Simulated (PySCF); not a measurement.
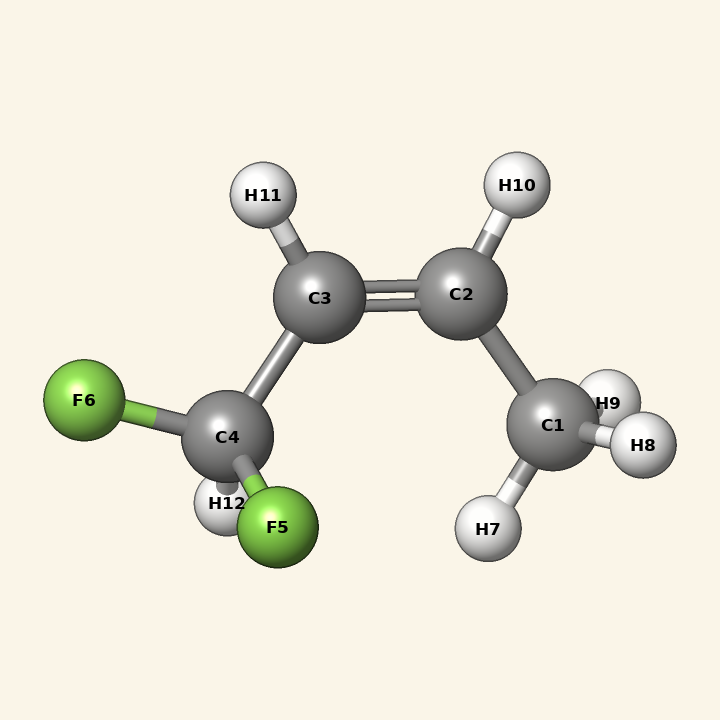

Computed geometry: PBE0-D3(BJ)/def2-SVP optimisation. No frequency run is at hand to confirm it as a minimum. Properties computed with delta-SCF UKS SCAN, pcX-2 on the ionised atom, pcseg-1 elsewhere, spin-free X2C (PySCF 2.14.0).

Give the core-electron binding energies (to vacuum) of C1 1s, C2 1s, C3 1s, C4 1s, F5 1s.

| atom | level | binding energy (eV) |
| --- | --- | --- |
| C1 | 1s | 291.3 |
| C2 | 1s | 291.1 |
| C3 | 1s | 290.7 |
| C4 | 1s | 295.6 |
| F5 | 1s | 692.8 |

Cost: the PySCF run behind this (12 atoms in its input) needed 33 s on one thread of Arm Neoverse V2, with a peak memory of 0.5 GiB. The host was shared with other jobs, which can slow a run.
